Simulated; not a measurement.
# LiFeP: structure and electronic properties, part 3 of 3

The task, for LiFeP: find the equilibrium cell.

DFT PBE+D3(BJ), scalar-relativistic, plane waves, PAW. The steps go on from the part before.

### 4 Full relaxation

File input.yaml:

```yaml
crystal:
  lattice:
    - [3.6350278484, 0.0, 0.0]
    - [0.0, 3.6350278484, 0.0]
    - [0.0, 0.0, 5.7185408161]
  atoms:
    - { symbol: Li, position: [0.5, 0.0, 0.6527375372] }
    - { symbol: Li, position: [0.0, 0.5, 0.3472624628] }
    - { symbol: Fe, position: [0.0, 0.0, 0.0] }
    - { symbol: Fe, position: [0.5, 0.5, 0.0] }
    - { symbol: P, position: [0.5, 0.0, 0.215817226] }
    - { symbol: P, position: [0.0, 0.5, 0.784182774] }
basis:
  ecutwfc: 420
kpoints:
  mp_grid: { grid: [10, 10, 6] }
hamiltonian:
  xc: pbe
  dispersion: d3bj
scf:
  occupations: { method: gaussian, width: 0.1 }
output:
  forces: true
  stress: true
  eigenvalues: true
  write_density: true
  write_potential: true
  elf: true
  volumetric_format: npy
relax:
  adjacent_minimum: "off"
  f_tol: 0.005
  max_steps: 80
  cell: { stress_tol: 0.05 }
```

On the command line:

```console
> dft run input.yaml --threads 2 --pin off --max-ram 5120MiB --backend cpu --events-out ev --progress --plain --runs-dir out
```

Log:

```text
Warning: RAYON_NUM_THREADS=2 ignored (pool sized by the plan → 2); use --threads N
Engine: dft, x86_64-unknown-linux-gnu
Pseudopotentials: kind: paw
Pseudopotential: Li, paw, valence charge 3, recommended cutoff 420 eV (normal), Li.paw
Pseudopotential: Fe, paw, valence charge 16, recommended cutoff 420 eV (normal), Fe.paw
Pseudopotential: P, paw, valence charge 5, recommended cutoff 420 eV (normal), P.paw
Functional definition: PBE
  parameter kappa = 0.804
  parameter beta = 0.06672455060314922
  exchange = pbe_x(kappa = kappa, mu = beta*pi^2/3)
  correlation = pbe_c(beta = beta)
Crystal: 6 atoms, lattice volume = 75.562 Å³
Basis set: ecut = 420 eV, 1483 PW (Γ), exchange–correlation on 50×50×80 points (8 copies of the dense FFT grid, shifted against one another)
Bands: 30, of which v1, the nominal top of the filled ones, is band 24 counted from 1 (23 counted from 0)
Symmetry: 16 space group operations
Space group: P4/nmm (ITA 129), of the structure as read, at distance tolerance 4.2e-5 Å
k-points: 84 of 600
Non-local potential: Li, projectors of the file, l = 0: 3, l = 1: 2, l = 2: 1
Non-local potential: Fe, projectors of the file, l = 0: 3, l = 1: 2, l = 2: 3, l = 3: 1
Non-local potential: P, projectors of the file, l = 0: 2, l = 1: 2, l = 2: 2
PAW form: soft (Blöchl's): semilocal exchange-correlation on the pseudo side does not see the compensation charge
PAW one-centre angular grid: Li, 110 points (default); XC on 64 Gauss nodes
PAW one-centre angular grid: Fe, 590 points (default); XC on 64 Gauss nodes
PAW one-centre angular grid: P, 110 points (default); XC on 64 Gauss nodes
Initial density: superposition of atomic densities (neutral atoms: chi_scale 0, normalization atom), corrected by the library's trained network
Initial wavefunctions: pseudopotential atomic-orbital guess
Functional: x = pbe(κ = 0.804, μ = 0.2195149727645171), c = pbe(β = 0.06672455060314922)
SCF iter   1: F=—  HF=-10887.870314 eV  |F-HF|=—  |Δ(HF+E_count)|=         —  Δρ=3.59e-3  dr2=1.39e-2  ethr=1.77e-3  ⟨swp⟩=6.2  Hψ=11089  notcnv=0
preconditioner: auto → Kerker (q_TF=auto, 2.530 Å⁻¹)  [metal: Δε(μ)=0.007 eV  Ē_g=6.477 eV  σ=0.100 eV  W_gap=0.04  n_scr=20 (ndim 8)  ℏωp=22.6 eV  f_vac=0.000  D(μ)=2.91/eV (n_scr^D=20)]
SCF iter   2: F=—  HF=-10887.868413 eV  |F-HF|=—  |Δ(HF+E_count)|=   1.90e-3  Δρ=1.62e-3  dr2=4.53e-3  ethr=2.90e-5  ⟨swp⟩=2.0  Hψ=3863  notcnv=0
SCF iter   3: F=—  HF=-10887.867752 eV  |F-HF|=—  |Δ(HF+E_count)|=   6.61e-4  Δρ=4.62e-4  dr2=3.51e-4  ethr=9.44e-6  ⟨swp⟩=2.1  Hψ=2971  notcnv=0
SCF iter   4: F=—  HF=-10887.867706 eV  |F-HF|=—  |Δ(HF+E_count)|=   4.63e-5  Δρ=1.63e-4  dr2=4.76e-5  ethr=7.32e-7  ⟨swp⟩=2.2  Hψ=3250  notcnv=0
SCF iter   5: F=—  HF=-10887.867699 eV  |F-HF|=—  |Δ(HF+E_count)|=   6.29e-6  Δρ=6.27e-5  dr2=4.13e-6  ethr=9.91e-8  ⟨swp⟩=2.0  Hψ=3267  notcnv=0
SCF iter   6: F=—  HF=-10887.867699 eV  |F-HF|=—  |Δ(HF+E_count)|=   1.16e-8  Δρ=4.12e-5  dr2=2.03e-6  ethr=8.60e-9  ⟨swp⟩=2.0  Hψ=3342  notcnv=0
SCF iter   7: F=—  HF=-10887.867699 eV  |F-HF|=—  |Δ(HF+E_count)|=   1.33e-7  Δρ=1.43e-5  dr2=1.21e-7  ethr=4.23e-9  ⟨swp⟩=2.1  Hψ=3035  notcnv=0
SCF iter   8: F=-10887.867699 eV  HF=-10887.867699 eV  |F-HF|=2.75e-9  |Δ(HF+E_count)|=   9.22e-9  Δρ=3.62e-6  dr2=1.21e-8  ethr=2.08e-10  ⟨swp⟩=12.2  Hψ=17128  notcnv=0
SCF 1 converged in 8 iterations: F = -10887.867699 eV  dr2 = 1.21e-8
relax step   1: F+E_penalty+E_count = -10887.86769920 eV  Δ(F+E_penalty+E_count) = +0.000e0 eV  max|allowed force component| = 3.278e-2 eV/Å  Δτ_max = 0.0000 Å  P = -0.119 GPa  Ω = 75.562 Å³  (8 SCF iters, dr2 threshold 1.00e-7 eV, accepted)
Crystal: 6 atoms, lattice volume = 75.571 Å³
Initial density: handed on by an earlier stage of this run
Initial wavefunctions: those handed on with the density
iter 1 solved again at ethr=6.71e-7 eV; its pass at ethr=3.10e-3 eV (dr2=3.22e-4 eV) is discarded
SCF iter   1: F=—  HF=-10887.867875 eV  |F-HF|=—  |Δ(HF+E_count)|=         —  Δρ=4.25e-4  dr2=3.22e-4  ethr=6.71e-7  ⟨swp⟩=1.4  Hψ=9706  notcnv=0
preconditioner: auto → Kerker (q_TF=auto, 2.530 Å⁻¹)  [metal: Δε(μ)=0.010 eV  Ē_g=6.489 eV  σ=0.100 eV  W_gap=0.06  n_scr=20 (ndim 8)  ℏωp=22.6 eV  f_vac=0.000  D(μ)=2.90/eV (n_scr^D=20)]
SCF iter   2: F=—  HF=-10887.867856 eV  |F-HF|=—  |Δ(HF+E_count)|=   1.87e-5  Δρ=1.97e-4  dr2=1.10e-4  ethr=6.71e-7  ⟨swp⟩=1.0  Hψ=2520  notcnv=0
SCF iter   3: F=—  HF=-10887.867843 eV  |F-HF|=—  |Δ(HF+E_count)|=   1.34e-5  Δρ=5.71e-5  dr2=8.80e-6  ethr=2.29e-7  ⟨swp⟩=1.4  Hψ=2627  notcnv=0
SCF iter   4: F=—  HF=-10887.867835 eV  |F-HF|=—  |Δ(HF+E_count)|=   7.61e-6  Δρ=3.09e-5  dr2=9.34e-7  ethr=1.83e-8  ⟨swp⟩=2.3  Hψ=3437  notcnv=0
iter 5 did not close the SCF: its close was put off for the readings that it lacked (scf_convergence_deferred on its scf_iter line)
SCF iter   5: F=-10887.867835 eV  HF=-10887.867835 eV  |F-HF|=2.15e-8  |Δ(HF+E_count)|=   1.55e-7  Δρ=7.95e-6  dr2=7.30e-8  ethr=1.95e-9  ⟨swp⟩=2.0  Hψ=3425  notcnv=0
SCF iter   6: F=-10887.867835 eV  HF=-10887.867835 eV  |F-HF|=1.06e-9  |Δ(HF+E_count)|=   7.83e-9  Δρ=3.78e-6  dr2=7.21e-9  ethr=1.52e-10  ⟨swp⟩=7.5  Hψ=16633  notcnv=0
SCF 2 converged in 6 iterations: F = -10887.867835 eV  dr2 = 7.21e-9
relax step   2: F+E_penalty+E_count = -10887.86783507 eV  Δ(F+E_penalty+E_count) = -1.359e-4 eV  max|allowed force component| = 1.317e-2 eV/Å  Δτ_max = 0.0037 Å  P = -0.057 GPa  Ω = 75.571 Å³  energy of the carried Pulay correction = -2.740e-6 eV  (6 SCF iters, dr2 threshold 7.30e-8 eV, accepted)
Crystal: 6 atoms, lattice volume = 75.563 Å³
iter 1 solved again at ethr=4.84e-9 eV; its pass at ethr=3.10e-3 eV (dr2=2.33e-6 eV) is discarded
SCF iter   1: F=—  HF=-10887.867847 eV  |F-HF|=—  |Δ(HF+E_count)|=         —  Δρ=4.47e-5  dr2=2.68e-6  ethr=4.84e-9  ⟨swp⟩=2.9  Hψ=12482  notcnv=0
SCF iter   2: F=—  HF=-10887.867850 eV  |F-HF|=—  |Δ(HF+E_count)|=   3.44e-6  Δρ=2.69e-5  dr2=1.18e-6  ethr=4.84e-9  ⟨swp⟩=2.0  Hψ=3708  notcnv=0
SCF iter   3: F=—  HF=-10887.867850 eV  |F-HF|=—  |Δ(HF+E_count)|=   1.85e-7  Δρ=4.81e-6  dr2=3.52e-8  ethr=2.45e-9  ⟨swp⟩=2.2  Hψ=3156  notcnv=0
iter 4 did not close the SCF: its close was put off for the readings that it lacked (scf_convergence_deferred on its scf_iter line)
SCF iter   4: F=-10887.867850 eV  HF=-10887.867850 eV  |F-HF|=2.34e-9  |Δ(HF+E_count)|=   1.87e-9  Δρ=2.77e-6  dr2=6.25e-9  ethr=7.33e-11  ⟨swp⟩=1.9  Hψ=3117  notcnv=0
iter 5 did not close the SCF: its close was put off for the readings that it lacked (scf_convergence_deferred on its scf_iter line)
SCF iter   5: F=-10887.867850 eV  HF=-10887.867850 eV  |F-HF|=8.42e-10  |Δ(HF+E_count)|=  5.35e-10  Δρ=1.06e-6  dr2=1.27e-9  ethr=1.30e-11  ⟨swp⟩=2.1  Hψ=3373  notcnv=0
SCF iter   6: F=-10887.867850 eV  HF=-10887.867850 eV  |F-HF|=5.82e-11  |Δ(HF+E_count)|=  1.36e-10  Δρ=4.05e-7  dr2=1.54e-10  ethr=2.64e-12  ⟨swp⟩=6.1  Hψ=14229  notcnv=0
SCF 3 converged in 6 iterations: F = -10887.867850 eV  dr2 = 1.54e-10
relax step   3: F+E_penalty+E_count = -10887.86785008 eV  Δ(F+E_penalty+E_count) = -1.501e-5 eV  max|allowed force component| = 1.448e-3 eV/Å  Δτ_max = 0.0007 Å  P = -0.003 GPa  Ω = 75.563 Å³  energy of the carried Pulay correction = -4.084e-7 eV  (6 SCF iters, dr2 threshold 1.20e-8 eV, accepted)
Initial wavefunctions: pseudopotential atomic-orbital guess (no wavefunctions were taken with the density)
iter 1 solved again at ethr=2.52e-7 eV; its pass at ethr=3.10e-3 eV (dr2=1.21e-4 eV) is discarded
SCF iter   1: F=—  HF=-10887.867851 eV  |F-HF|=—  |Δ(HF+E_count)|=         —  Δρ=3.26e-6  dr2=5.18e-9  ethr=2.52e-7  ⟨swp⟩=3.0  Hψ=17511  notcnv=0
eigensolver tolerance schedule: the retry pair's looser diagonalisation over-reported the residual by 23362.58 of it (diagonalisation noise at an unbounded share of the residual, at the tolerance the schedule requests for it); recorded, not acted on — ethr = c·dr2/N_el stays at c = 1.0e-1
SCF iter   2: F=—  HF=-10887.867852 eV  |F-HF|=—  |Δ(HF+E_count)|=   1.46e-6  Δρ=1.54e-6  dr2=8.50e-10  ethr=1.08e-11  ⟨swp⟩=3.8  Hψ=6311  notcnv=0
SCF iter   3: F=—  HF=-10887.867852 eV  |F-HF|=—  |Δ(HF+E_count)|=  6.98e-10  Δρ=1.05e-6  dr2=5.18e-10  ethr=1.77e-12  ⟨swp⟩=1.1  Hψ=2529  notcnv=0
SCF iter   4: F=—  HF=-10887.867852 eV  |F-HF|=—  |Δ(HF+E_count)|=  5.57e-10  Δρ=3.80e-7  dr2=1.30e-10  ethr=1.08e-12  ⟨swp⟩=2.0  Hψ=3613  notcnv=0
iter 5 did not close the SCF: its close was put off for the readings that it lacked (scf_convergence_deferred on its scf_iter line)
SCF iter   5: F=-10887.867852 eV  HF=-10887.867852 eV  |F-HF|=1.09e-11  |Δ(HF+E_count)|=  4.18e-11  Δρ=1.87e-7  dr2=4.65e-11  ethr=1.00e-12  ⟨swp⟩=1.0  Hψ=2523  notcnv=0
iter 6 did not close the SCF: its close was put off for the readings that it lacked (scf_convergence_deferred on its scf_iter line)
SCF iter   6: F=-10887.867852 eV  HF=-10887.867852 eV  |F-HF|=3.64e-12  |Δ(HF+E_count)|=  1.82e-12  Δρ=1.30e-7  dr2=1.32e-11  ethr=1.00e-12  ⟨swp⟩=1.0  Hψ=2524  notcnv=0
iter 7 did not close the SCF: its close was put off for the readings that it lacked (scf_convergence_deferred on its scf_iter line)
SCF iter   7: F=-10887.867852 eV  HF=-10887.867852 eV  |F-HF|=0.00e0  |Δ(HF+E_count)|=  1.27e-11  Δρ=5.64e-8  dr2=2.11e-12  ethr=1.00e-12  ⟨swp⟩=1.1  Hψ=2525  notcnv=0
iter 8 did not close the SCF: its close was put off for the readings that it lacked (scf_convergence_deferred on its scf_iter line)
SCF iter   8: F=-10887.867852 eV  HF=-10887.867852 eV  |F-HF|=7.28e-12  |Δ(HF+E_count)|=    0.00e0  Δρ=2.92e-8  dr2=5.43e-13  ethr=1.00e-12  ⟨swp⟩=1.0  Hψ=2525  notcnv=0
SCF iter   9: F=-10887.867852 eV  HF=-10887.867852 eV  |F-HF|=0.00e0  |Δ(HF+E_count)|=    0.00e0  Δρ=9.53e-9  dr2=5.56e-14  ethr=1.00e-12  ⟨swp⟩=4.8  Hψ=10084  notcnv=0
SCF 4 converged in 9 iterations: F = -10887.867852 eV  dr2 = 5.56e-14
relax step   4: F+E_penalty+E_count = -10887.86785199 eV  Δ(F+E_penalty+E_count) = -1.912e-6 eV  max|allowed force component| = 1.444e-3 eV/Å  Δτ_max = 0.0000 Å  P = -0.003 GPa  Ω = 75.563 Å³  stress off target by 1.00e-2 GPa  SCF on the basis re-selected at this cell (its energy is not comparable with the rows above)  (9 SCF iters)
basis re-selected at this cell: Δ(F+E_penalty+E_count) = -1.912e-6 eV, ΔP = +0.000 GPa vs the last step (what re-selecting the basis moved, of the pressure what is left beyond the Pulay correction that the steps carried, after the strain that the cell walked since its last selection, with what the two solves' SCF thresholds leave and, on support functions, any second-order correction that the steps lacked; it is no measure of the basis error at this ecutwfc). This SCF's stress stands 1.00e-2 GPa from its target on what of the cell is left free (relax.cell.stress_tol is 5.00e-2 GPa) and its largest allowed force component is 1.44e-3 eV/Å (relax.f_tol is 5.00e-3 eV/Å): within both
SCF converged after 9 iterations
Free energy (F): -10887.867852 eV
Harris-Foulkes:  -10887.867852 eV  (|F-HF|=0.00e0)
Internal energy: -10887.853345 eV  (E = F + TS)
E sigma→0 (E₀):  -10887.860598 eV
Entropy (-TS):   -0.014507 eV (-2.418 meV/atom)
Fermi energy:    10.464875 eV
--- Per-component energies (eV) ---
  E_band       = -765.858668
  E_kinetic    = 909.957728
  E_local      = -8056.912744  (includes V_loc(G=0)·N_el)
  E_nonlocal   = 429.051841
  E_hartree    = 3524.836566
  E_xc         = -388.168415
  E_vxc        = -463.493339  (∫ρ·V_xc dr)
  E_paw        = -3910.474322  (= ΣΔE_a)
  E_vpaw       = -634.136919  (= ΣTr[D̂ρ^β])
  E_aug_tail   = 0.001642  (compensation charges beyond the density's cutoff)
  E_ewald      = -3393.957889
  E_disp       = -2.187751  (pairwise vdW)
  E_smearing   = -0.014507  (= −TS)
  E_closure    = 0.000000  (closes the sum)
  Σ components = -10887.867852   (vs F -10887.867852, Δ=0.00e0)
--- Forces (eV/Å), atoms counted from 1 ---
  atom   1  Li     0.00000000     0.00000000    -0.00021107
  atom   2  Li     0.00000000     0.00000000     0.00021107
  atom   3  Fe     0.00000000     0.00000000     0.00000000
  atom   4  Fe     0.00000000     0.00000000     0.00000000
  atom   5  P      0.00000000     0.00000000    -0.00144365
  atom   6  P      0.00000000     0.00000000     0.00144365
  max |Σ_I F_I| component: 3.47e-18 eV/Å
--- Stress (GPa, compression-positive) ---
        0.000194       0.000000       0.000000
        0.000000       0.000194       0.000000
        0.000000       0.000000      -0.009996
  P = ⅓ Tr σ = -0.0032 GPa (-0.032 kbar)
--- Band table (eV; the first three rows and the last of 84) ---
  k-point 0: bands = ["-76.1060", "-76.0637", "-42.3556", "-42.3556", "-42.1752", "-42.1752", "-42.0872", "-42.0426", "-35.3299", "-35.3184", "-2.1000", "-0.1165", "4.6580", "5.7298", "6.5519", "6.5519", "7.5633", "7.6834", "7.6834", "9.6357", "9.6543", "10.6368", "10.6368", "10.6421", "11.5913", "12.5788", "14.0485", "14.0485", "14.9752", "15.7682"]
  k-point 1: bands = ["-76.1060", "-76.0637", "-42.3556", "-42.3556", "-42.1752", "-42.1752", "-42.0872", "-42.0426", "-35.3298", "-35.3185", "-2.0632", "-0.2119", "4.7824", "5.7660", "6.5164", "6.5164", "7.5636", "7.7395", "7.7395", "9.6568", "9.7026", "10.6413", "10.6710", "10.6710", "11.5913", "12.1151", "13.7488", "13.7488", "15.2951", "15.5542"]
  k-point 2: bands = ["-76.1060", "-76.0637", "-42.3556", "-42.3556", "-42.1752", "-42.1752", "-42.0872", "-42.0426", "-35.3296", "-35.3187", "-1.9800", "-0.4043", "5.0031", "5.8778", "6.4533", "6.4533", "7.5643", "7.8443", "7.8443", "9.7004", "9.8803", "10.6397", "10.7523", "10.7523", "11.2468", "11.5913", "13.2710", "13.2710", "15.2334", "15.7877"]
  k-point 83: bands = ["-76.0848", "-76.0848", "-42.3815", "-42.3815", "-42.1568", "-42.1568", "-42.0642", "-42.0642", "-35.3223", "-35.3223", "0.2041", "0.2041", "4.6966", "4.6966", "6.4560", "6.4560", "7.7500", "7.7500", "8.3524", "8.3524", "8.6341", "8.6341", "9.5042", "9.5042", "10.2361", "10.2361", "12.0068", "12.0068", "16.1906", "16.1906"]
--- Relaxed structure (3 steps of the walk, 3 accepted, 1 SCFs on fresh bases) ---
  F+E_penalty+E_count = -10887.86785199 eV   max|allowed force component| = 1.444e-3 eV/Å   (the final SCF, on the basis selected at the relaxed cell)
  cell:  # Å, volume = 75.5630 Å³
    - [3.633988492415773, -5.1748529471049924e-36, 0.0]
    - [-5.1748529471049924e-36, 3.633988492415773, 0.0]
    - [0.0, 0.0, 5.721922130748374]
  atoms:
    - { symbol: Li, position: [0.5, -5.001606604120137e-37, 0.6533615056832257] }
    - { symbol: Li, position: [-2.9405997448361494e-36, 0.5, 0.3466384943167744] }
    - { symbol: Fe, position: [3.061328180108013e-36, 2.242099512191785e-37, 1.2639613348368332e-20] }
    - { symbol: Fe, position: [0.5, 0.5, 1.263961334836837e-20] }
    - { symbol: P, position: [0.5, 4.311729831138047e-37, 0.21551656577825995] }
    - { symbol: P, position: [1.8195499887402566e-36, 0.5, 0.7844834342217402] }
```

It took 50 s on 2 threads of Intel Xeon at 2.70GHz, shared host; peak memory 0.51 GiB.

The steps of the relaxation:

```
step  energy from step 1 (eV/cell)  largest force component (eV/Å)  pressure (GPa)  volume (Å³)
   1                        0.0000                          0.0328           -0.12        75.56
   2                       -0.0001                          0.0132           -0.06        75.57
   3                       -0.0002                          0.0014            0.00        75.56
   4                       -0.0002                          0.0014            0.00        75.56
```

Step 1 is the start. Step 4 repeats the geometry before it on a plane-wave basis chosen anew for that cell, so its energy need not be comparable with the rows above.

|  | before | after | change |
| --- | --- | --- | --- |
| a (Å) | 3.635 | 3.634 | 0.0 % |
| b (Å) | 3.635 | 3.634 | 0.0 % |
| c (Å) | 5.719 | 5.722 | +0.1 % |
| volume (Å³/atom) | 12.59 | 12.59 | 0.0 % |
| shortest distance (Å) | 2.197 | 2.196 | 0.0 % |
| space group (0.01 Å) | P4/nmm | P4/nmm | same |

The run keeps the 16 symmetry operations of the start, so it could not have lowered the symmetry.

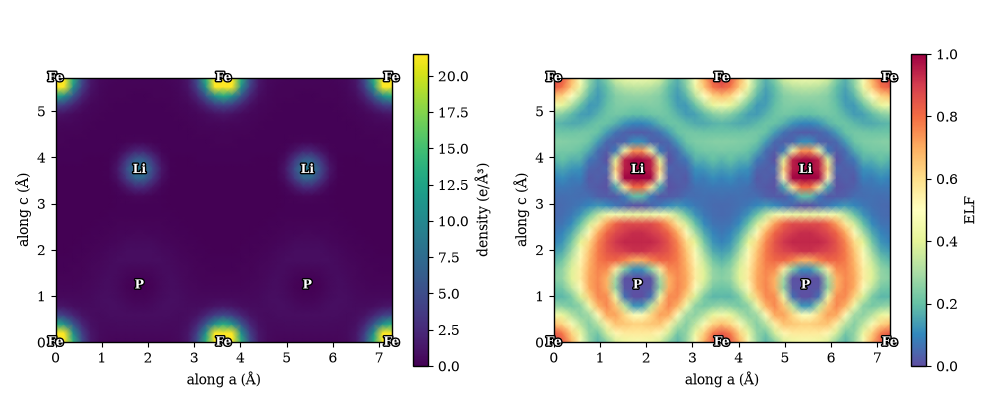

Density (left) and ELF (right) in a lattice plane of the grid's cell (edges 3.63 and 5.72 Å, at 0.000 of the third edge), which holds Li and Fe and P. Only atoms in the plane are labelled; the density scale stops at 21.52 e/Å³. Both are smooth fields of the valence electrons: close to the nuclei they are not physical.

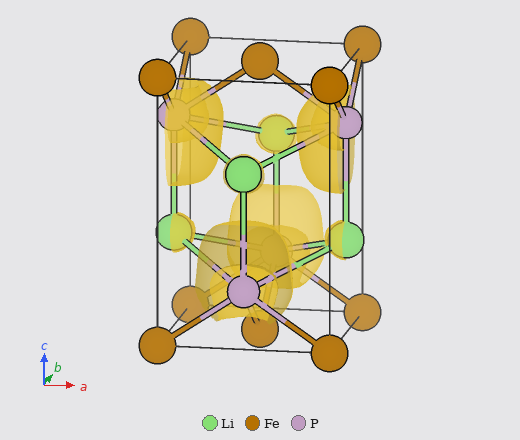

Surface of ELF = 0.72, drawn in one cell.

Maxima of ELF outside the ion cores: 0.94 on the P–Li line, 1.0 Å from P; 0.78 beside P, off the lines to its neighbours, 0.9 Å from P; 0.77 on the P–Fe line, 0.9 Å from P.

### 5 Outcome

What follows sums up all 3 parts. Changes of volume or cell count from the first structure of part 1.

| quantity | value |
| --- | --- |
| relaxed cell | a = 3.634 Å, b = 3.634 Å, c = 5.722 Å, α = 90.00°, β = 90.00°, γ = 90.00° |
| space group (0.01 Å) | P4/nmm (No. 129) |
| volume | 12.59 Å³/atom |

What this shows: The cell shrank by 8.4 % in volume on relaxing. The shape changed too: the edges of the input's cell moved by -1.6, -1.6, -5.3 %. The final runs have no spin polarisation, so no magnetic state was tried and one may lie lower.
